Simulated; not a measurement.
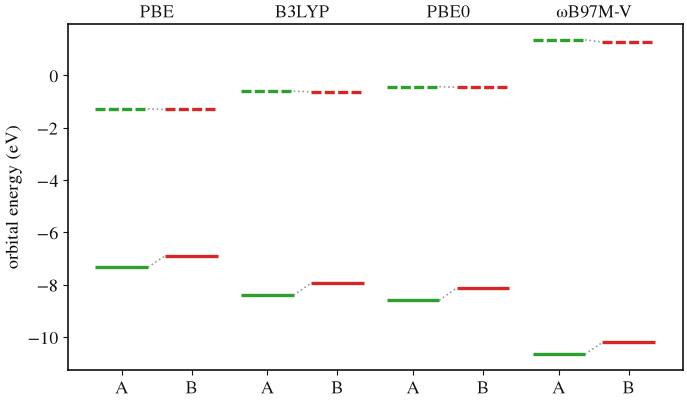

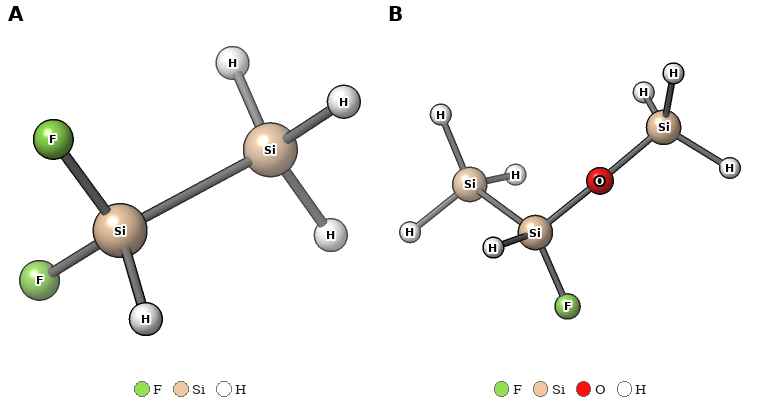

One change: A, Si₂H₄F₂ (SMILES F[SiH](F)[SiH3]), becomes B, Si₃H₇OF (SMILES F[Si@H]([SiH3])O[SiH3]). F on Si is replaced by SiH₃O (bound through O). HOMO (solid) and LUMO (dashed) computed in def2-TZVPP at PBE0-D4/def2-TZVP geometries, both minima by their frequencies, gas phase. Empty levels above zero depend strongly on the basis.

**What does the change do to HOMO and LUMO?**

PBE: the HOMO rises by 0.44 eV, the LUMO falls by 0.02 eV, and the separation goes from 6.05 to 5.59 eV. B3LYP: the HOMO rises by 0.47 eV, the LUMO falls by 0.02 eV, and the separation goes from 7.80 to 7.30 eV. PBE0: the HOMO rises by 0.47 eV, the LUMO falls by 0.03 eV, and the separation goes from 8.17 to 7.67 eV. ωB97M-V: the HOMO rises by 0.46 eV, the LUMO falls by 0.08 eV, and the separation goes from 12.02 to 11.48 eV.

**Do the functionals agree on the effect?**

They agree on the direction for both levels; the HOMO shift lies between 0.44 and 0.47 eV and the LUMO shift between −0.08 and −0.02 eV, while the separations themselves differ by up to 6.0 eV between functionals.

Caveats: one conformer of each flexible molecule.
